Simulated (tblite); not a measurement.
# CH₁₀AsB₂N₃: geometry relaxation (part 3 of 3)

CH₁₀AsB₂N₃, SMILES NBCNB(N)[AsH2]; GFN2-xTB geometry optimisation, gas phase (tblite 0.8.0). It belongs to a series of runs on one base structure; here: H on B replaced by NH2.

Geometry of the input (Å):
```
N  -2.9050  0.8189  0.5936
B  -2.3516  -0.2685  -0.3083
C  -0.8444  -0.7896  -0.0859
N  0.0863  0.3209  -0.3283
B  1.5075  -0.1242  0.0457
N  2.1800  -1.2477  -0.7354
As 2.5188  0.8491  1.5199
H  -2.3594  1.6948  0.4064
H  -3.8870  1.0015  0.2787
H  -3.0306  -0.7748  -1.1222
H  -0.7761  -1.1629  0.9541
H  -0.6661  -1.6269  -0.7955
H  0.0849  0.5459  -1.3306
H  3.0684  -0.8554  -1.1403
H  2.4604  -1.9630  -0.0321
H  1.4712  2.0106  1.5756
H  3.4360  1.5835  0.4948
```

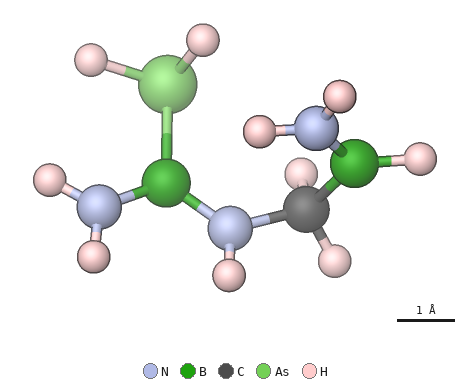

*The geometry at step 195 of the log (ball-and-stick view, seen on its broad side).*

### Trajectory as extended XYZ, continued
```
17
Properties=species:S:1:pos:R:3:forces:R:3 step=162 energy=-568.68926
N    -1.8207    1.1339   -0.2709    0.0140   0.0060   0.0110
B    -2.1726   -0.0963    0.2354   -0.0260   0.0060  -0.0090
C    -1.1014   -1.2780    0.1676   -0.0040   0.0220  -0.0190
N     0.1074   -0.9566   -0.5844    0.0150  -0.0040  -0.0030
B     1.2103   -0.2392   -0.1125    0.0120  -0.0010   0.0030
N     2.2293    0.1141   -1.0220    0.0090   0.0090   0.0050
As    1.3429    0.3222    1.8492   -0.0100   0.0000  -0.0080
H    -0.9080    1.2921   -0.6723    0.0110  -0.0040   0.0080
H    -2.3979    1.9570   -0.2584   -0.0100   0.0030   0.0060
H    -3.2304   -0.2605    0.7105   -0.0050   0.0000  -0.0070
H    -0.7997   -1.5247    1.1956   -0.0060   0.0040   0.0120
H    -1.5389   -2.1947   -0.2427    0.0120  -0.0150   0.0070
H     0.0174   -1.1532   -1.5706   -0.0090  -0.0160   0.0050
H     2.2496   -0.1710   -1.9873   -0.0120   0.0040  -0.0090
H     3.0845    0.5516   -0.7259    0.0080  -0.0070  -0.0070
H     0.9358    1.7473    1.5504   -0.0220  -0.0090   0.0050
H     2.7854    0.7679    1.7284    0.0210   0.0060  -0.0010
17
Properties=species:S:1:pos:R:3:forces:R:3 step=170 energy=-568.69209
N    -1.7953    1.1479   -0.2456   -0.0490  -0.0420  -0.0340
B    -2.1704   -0.0925    0.2176   -0.0400  -0.0030   0.0140
C    -1.0985   -1.2744    0.1746    0.0090  -0.0050  -0.0200
N     0.1123   -0.9674   -0.5786    0.0390  -0.0170  -0.0070
B     1.2202   -0.2523   -0.1142   -0.0510   0.0400   0.0170
N     2.2229    0.1183   -1.0343   -0.0190  -0.0240  -0.0060
As    1.3565    0.2985    1.8501    0.0060   0.0100  -0.0210
H    -0.8763    1.3025   -0.6316    0.0510   0.0190   0.0220
H    -2.3757    1.9688   -0.2519    0.0030   0.0040   0.0150
H    -3.2461   -0.2685    0.6478    0.0070   0.0240  -0.0010
H    -0.8003   -1.4970    1.2088   -0.0080   0.0040   0.0340
H    -1.5283   -2.2023   -0.2175   -0.0140  -0.0150   0.0090
H     0.0179   -1.1811   -1.5604    0.0120   0.0140  -0.0240
H     2.2251   -0.1607   -2.0009   -0.0030  -0.0040  -0.0400
H     3.0800    0.5605   -0.7549    0.0400   0.0050   0.0270
H     0.8722    1.7061    1.5744    0.0130  -0.0350   0.0080
H     2.7770    0.8057    1.7069    0.0040   0.0260   0.0090
17
Properties=species:S:1:pos:R:3:forces:R:3 step=178 energy=-568.69801
N    -1.7568    1.1637   -0.2077    0.0160   0.0150  -0.0110
B    -2.1685   -0.0898    0.1817   -0.0300  -0.0120  -0.0200
C    -1.0912   -1.2690    0.1820    0.0030  -0.0300   0.0120
N     0.1216   -0.9872   -0.5768   -0.0020   0.0300  -0.0090
B     1.2290   -0.2599   -0.1311    0.0080   0.0020   0.0140
N     2.2232    0.0918   -1.0685   -0.0200   0.0110  -0.0040
As    1.4041    0.2591    1.8380    0.0290   0.0230  -0.0060
H    -0.8023    1.3367   -0.4912   -0.0330  -0.0080   0.0050
H    -2.3326    1.9880   -0.2152    0.0060   0.0050  -0.0070
H    -3.2773   -0.2712    0.5162    0.0220   0.0050   0.0030
H    -0.7933   -1.4395    1.2273   -0.0070  -0.0060   0.0260
H    -1.5108   -2.2186   -0.1674   -0.0140  -0.0010   0.0000
H     0.0199   -1.1979   -1.5588   -0.0160  -0.0010  -0.0150
H     2.1981   -0.1835   -2.0370    0.0150   0.0030   0.0140
H     3.0916    0.5233   -0.8058    0.0210   0.0000   0.0060
H     0.7114    1.5927    1.6600    0.0080  -0.0350  -0.0030
H     2.7269    0.9734    1.6444   -0.0070  -0.0010  -0.0050
17
Properties=species:S:1:pos:R:3:forces:R:3 step=187 energy=-568.69991
N    -1.7549    1.1709   -0.1938    0.0100  -0.0110  -0.0070
B    -2.1706   -0.0872    0.1770   -0.0210   0.0060   0.0010
C    -1.0913   -1.2651    0.1810    0.0160  -0.0130   0.0030
N     0.1195   -0.9801   -0.5815    0.0070   0.0100  -0.0110
B     1.2382   -0.2699   -0.1357   -0.0050   0.0070   0.0240
N     2.2348    0.0826   -1.0711    0.0120  -0.0070   0.0110
As    1.4438    0.2482    1.8306   -0.0090  -0.0120  -0.0090
H    -0.7975    1.3432   -0.4656   -0.0050   0.0030  -0.0070
H    -2.3256    1.9985   -0.1933   -0.0080   0.0000  -0.0130
H    -3.2813   -0.2707    0.5012    0.0000  -0.0010   0.0060
H    -0.7916   -1.4294    1.2272   -0.0010  -0.0010   0.0100
H    -1.5088   -2.2185   -0.1633    0.0040   0.0230   0.0010
H     0.0088   -1.1794   -1.5654   -0.0060   0.0020   0.0040
H     2.2220   -0.2053   -2.0358    0.0050   0.0110  -0.0060
H     3.1124    0.4881   -0.7943   -0.0080  -0.0080  -0.0210
H     0.6420    1.5188    1.6830   -0.0170  -0.0060   0.0150
H     2.6931    1.0672    1.5898    0.0230  -0.0010  -0.0020
17
Properties=species:S:1:pos:R:3:forces:R:3 step=195 energy=-568.70100
N    -1.7598    1.1729   -0.1919    0.0020   0.0000  -0.0090
B    -2.1757   -0.0847    0.1795   -0.0100   0.0040  -0.0190
C    -1.0889   -1.2557    0.1893    0.0270  -0.0130  -0.0080
N     0.1168   -0.9644   -0.5802    0.0200   0.0100  -0.0060
B     1.2465   -0.2699   -0.1373    0.0240   0.0020   0.0150
N     2.2497    0.0656   -1.0729   -0.0070  -0.0010  -0.0130
As    1.4759    0.2359    1.8267    0.0080  -0.0250   0.0180
H    -0.7982    1.3462   -0.4487   -0.0180   0.0070  -0.0080
H    -2.3350    1.9972   -0.2108   -0.0010   0.0060  -0.0040
H    -3.2905   -0.2753    0.4848    0.0050   0.0060   0.0140
H    -0.7843   -1.4210    1.2339    0.0010   0.0070  -0.0030
H    -1.5039   -2.2094   -0.1566    0.0070   0.0060   0.0080
H    -0.0010   -1.1560   -1.5648   -0.0110  -0.0060   0.0060
H     2.2307   -0.2179   -2.0384   -0.0130  -0.0030  -0.0250
H     3.1303    0.4714   -0.8061   -0.0230  -0.0120   0.0160
H     0.6010    1.4609    1.7233    0.0000   0.0080   0.0080
H     2.6795    1.1160    1.5603   -0.0130   0.0040   0.0090
17
Properties=species:S:1:pos:R:3:forces:R:3 step=203 energy=-568.70341
N    -1.7850    1.1729   -0.2320    0.0650  -0.0140   0.0110
B    -2.1768   -0.0770    0.1912   -0.0220   0.0290  -0.0140
C    -1.0794   -1.2407    0.1963   -0.0340  -0.0120   0.0160
N     0.1193   -0.9450   -0.5808   -0.0190  -0.0270  -0.0070
B     1.2633   -0.2770   -0.1359   -0.0210   0.0080   0.0020
N     2.2667    0.0526   -1.0714   -0.0040   0.0250  -0.0150
As    1.5081    0.1955    1.8316    0.0160   0.0120   0.0330
H    -0.8325    1.3489   -0.5196   -0.0110  -0.0230  -0.0050
H    -2.3581    1.9981   -0.2462   -0.0540   0.0040  -0.0020
H    -3.2815   -0.2633    0.5415    0.0640  -0.0020  -0.0060
H    -0.7692   -1.4069    1.2393    0.0000   0.0160  -0.0090
H    -1.4941   -2.1959   -0.1474    0.0110   0.0100   0.0130
H    -0.0111   -1.1350   -1.5638    0.0190   0.0150  -0.0130
H     2.2372   -0.2047   -2.0435   -0.0110  -0.0120  -0.0290
H     3.1407    0.4713   -0.8053    0.0110  -0.0140   0.0090
H     0.5789    1.3853    1.7775    0.0030  -0.0150  -0.0030
H     2.6665    1.1329    1.5586   -0.0120  -0.0020   0.0200
17
Properties=species:S:1:pos:R:3:forces:R:3 step=211 energy=-568.70705
N    -1.7938    1.1746   -0.2826    0.0000  -0.0220   0.0010
B    -2.1671   -0.0628    0.1912   -0.0100   0.0100  -0.0010
C    -1.0680   -1.2222    0.2171   -0.0030   0.0010   0.0150
N     0.1228   -0.9402   -0.5760   -0.0030   0.0000   0.0070
B     1.2749   -0.2820   -0.1368    0.0040   0.0000  -0.0080
N     2.2585    0.0724   -1.0849    0.0020   0.0130  -0.0130
As    1.5645    0.1275    1.8406   -0.0030  -0.0070   0.0040
H    -0.8508    1.3511   -0.5968    0.0040  -0.0030  -0.0080
H    -2.3873    1.9850   -0.3249    0.0030   0.0080   0.0060
H    -3.2592   -0.2419    0.5763    0.0060  -0.0040  -0.0060
H    -0.7453   -1.3544    1.2606   -0.0030  -0.0060   0.0080
H    -1.4804   -2.1897   -0.0929    0.0010   0.0040  -0.0040
H    -0.0266   -1.1059   -1.5609    0.0050   0.0060  -0.0030
H     2.2138   -0.1673   -2.0615   -0.0150  -0.0040  -0.0050
H     3.1432    0.4699   -0.8221    0.0230  -0.0050   0.0050
H     0.5487    1.2433    1.8685    0.0050   0.0060   0.0000
H     2.6450    1.1546    1.5752   -0.0150   0.0020   0.0030
17
Properties=species:S:1:pos:R:3:forces:R:3 step=219 energy=-568.70759
N    -1.7923    1.1697   -0.2958   -0.0010  -0.0030  -0.0010
B    -2.1649   -0.0609    0.1950    0.0020   0.0070   0.0030
C    -1.0661   -1.2206    0.2228    0.0000   0.0030  -0.0020
N     0.1235   -0.9370   -0.5718    0.0000   0.0040   0.0000
B     1.2769   -0.2792   -0.1350    0.0000   0.0000   0.0010
N     2.2539    0.0836   -1.0876   -0.0040  -0.0040  -0.0030
As    1.5673    0.1201    1.8441    0.0040   0.0080   0.0030
H    -0.8518    1.3380   -0.6219    0.0080   0.0010  -0.0010
H    -2.3808    1.9839   -0.3387   -0.0010  -0.0020   0.0020
H    -3.2537   -0.2350    0.5900   -0.0040  -0.0030   0.0020
H    -0.7430   -1.3562    1.2658   -0.0030   0.0000   0.0000
H    -1.4788   -2.1866   -0.0907   -0.0020  -0.0050   0.0000
H    -0.0301   -1.0949   -1.5576    0.0030   0.0000   0.0000
H     2.1981   -0.1563   -2.0639    0.0030   0.0020  -0.0020
H     3.1508    0.4560   -0.8282    0.0000   0.0000  -0.0020
H     0.5450    1.2302    1.8799    0.0030  -0.0040  -0.0020
H     2.6389    1.1572    1.5837   -0.0070  -0.0020   0.0030
```

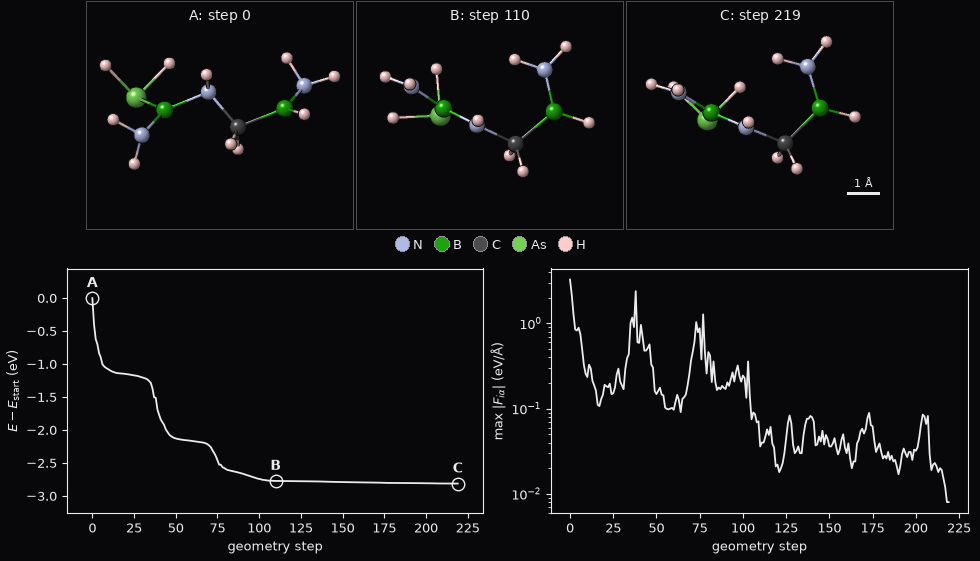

*Frames of the relaxation (ball-and-stick view, seen at a tilt) above the curves, on which the letters mark them (steps are counted from 0).*

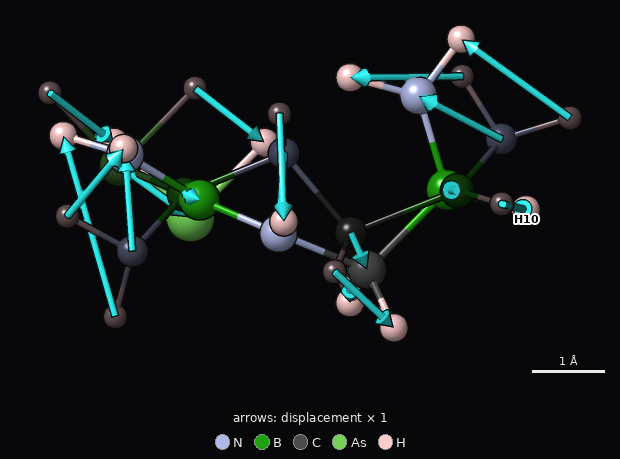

*Start (faint) and end (solid) with the displacements as teal arrows, at true length (ball-and-stick view, seen at a tilt). The two geometries are laid on each other by the best rigid fit.*

Over 219 geometry steps the energy falls by 2.811 eV. The largest force component goes from 3.3 to 0.008 eV/Å. The atom that moves furthest after the best rigid fit is H15 (2.64 Å). By element the largest moves are H 2.64 Å, N 1.49 Å, As 1.23 Å, C 0.59 Å, B 0.55 Å. Distances before and after: N1–B2 1.517 → 1.376 Å, N4–B5 1.536 → 1.398 Å, B5–N6 1.525 → 1.412 Å, As7–H16 1.565 → 1.510 Å. Among the angles that change: B2–N1–H9 106.8° → 125.5°, C3–N4–B5 109.1° → 126.5°, B5–N6–H14 107.1° → 123.7°. (Atoms are counted from 1 in the order of the input.)

### Summary

| quantity | value |
| --- | --- |
| outcome | converged |
| total energy | −568.7076 eV |
| wall time | 4.5 s |
| peak memory | 0.18 GiB |

Hardware used: one thread of Intel Xeon at 2.5 GHz. The host was shared with other jobs.
